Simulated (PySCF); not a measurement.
## Electronic structure of CuH (charge +1, doublet) in real space

```yaml
atoms:
  - { symbol: Cu, position_ang: [0.0000, 0.0000, -0.0232] }
  - { symbol: H, position_ang: [0.0000, 0.0000, 1.4478] }
```

Method: PBE0/cc-pVDZ(-PP), non-relativistic Hamiltonian with scalar-relativistic core potentials where named, at a bond length of 1.471 Å (PySCF 2.14.0).

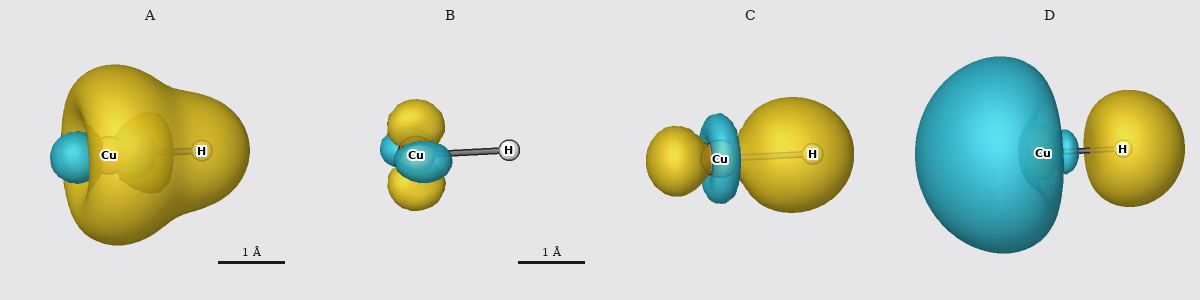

Figure 1. Four frontier β-spin orbitals, each drawn at the value that holds 80 % of its norm (yellow and cyan are the two phases), in no order; of a degenerate pair one member is drawn.

Name the orbitals and rank them from lowest to highest energy.

Orbital B: δ, occupied in this spin, −17.78 eV; almost wholly on Cu.
Orbital C: σ, occupied in this spin, −17.75 eV; shared between the atoms (Cu 70 %, H 30 %).
Orbital A: σ, empty in this spin, −12.08 eV; mainly on Cu (80 %).
Orbital D: σ, empty in this spin, −8.81 eV; mainly on Cu (85 %).

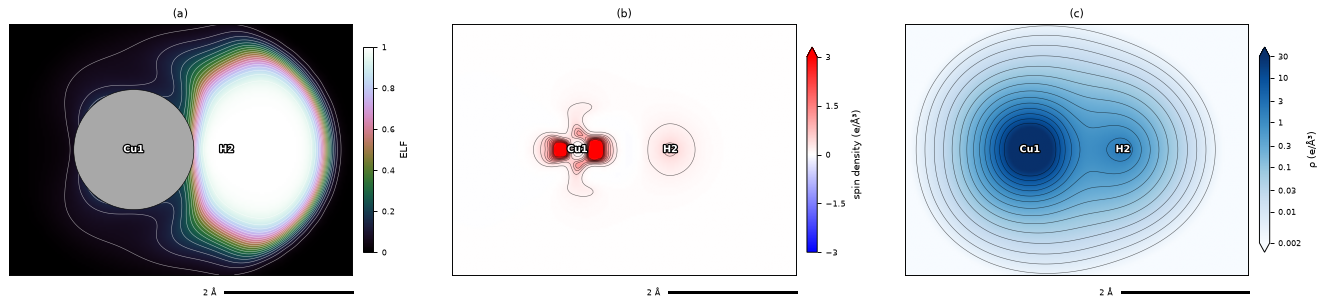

Figure 2. (a) electron localisation function; (b) spin density (α minus β); (c) total electron density on a plane that holds the molecular axis. Grey discs cover the atomic cores in the ELF map.

What do the fields say about this system?

- The section cuts through Cu and H sites.
- Cu–H (1.47 Å): ρ is about 1.5 e/Å³ halfway; the ELF climbs to about 1 towards the hydrogen.
- The unpaired spin (1 electron) lies mostly on Cu1 (about 0.8) and H2 (about 0.2), in electrons by Hirshfeld's partition.

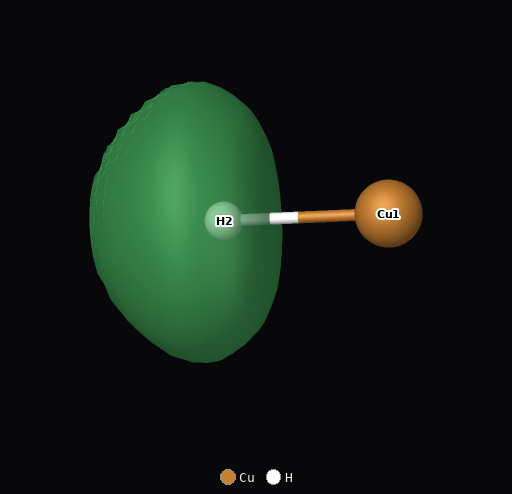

Figure 3. Isosurface of the electron localisation function at 0.75 (green), seen from one side. Core shells and regions of very low density are left out.

Describe the localisation domains.

The surface consists of one region around a hydrogen nucleus.
